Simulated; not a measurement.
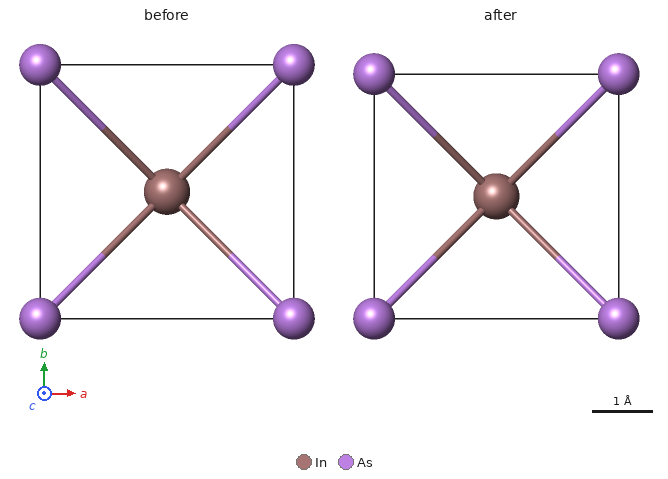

The structure of a crystal of InAs (a generated structure, set up in P4/mmm) (coarse preliminary run) before (left) and after (right) a relaxation, at one scale.

A ball-and-stick model of the cell of the calculation, seen along the c axis.

The calculation used an electronic-structure code, DFT PBE, scalar-relativistic, plane waves, PAW. Set-up: plane-wave cutoff 420 eV; k-point mesh 4 × 4 × 6; occupations gaussian; smearing width 0.1 eV; no spin polarisation; cell and atoms relaxed; force threshold 0.04 eV/Å; at most 70 steps.

Question: Summarise the run.

Answer: No atom moves by more than 0.005 Å relative to the cell. The drawn cell changes as follows: a = b 4.253 → 4.098 Å (−3.6 %), c 2.812 → 2.862 Å (+1.7 %); the volume changes by −5.5 %. Among the contacts that change: As–In 3.320 → 3.232 Å, In–In 2.812 → 2.862 Å. The space group stays P4/mmm (No. 123). Over 2 accepted moves (4 points after the start) the energy falls by 16.5 meV per atom. All forces vanish by symmetry, so only the cell relaxes. The pressure goes from −1.43 to −0.17 GPa. The line search rejected the trial step at point 2 of the run. At 1 point the geometry stayed and the basis and grid were re-selected for the new cell (energy shift of 0.3 meV per atom at most each time).

Limits of the set-up: the k-point mesh is coarse for a cell with partly filled bands.

Cost: the PBE cell relaxation behind this (2 atoms in its input) took 7.9 s of wall time on one thread of Arm Neoverse V1, with a peak memory of 0.32 GiB. Launch command: `dft run input.yaml --threads 1 --pin off --max-ram 2560MiB --backend cpu --events-out ev --progress --plain --runs-dir out`. The host was shared, so the time is rough. The program was a development build.
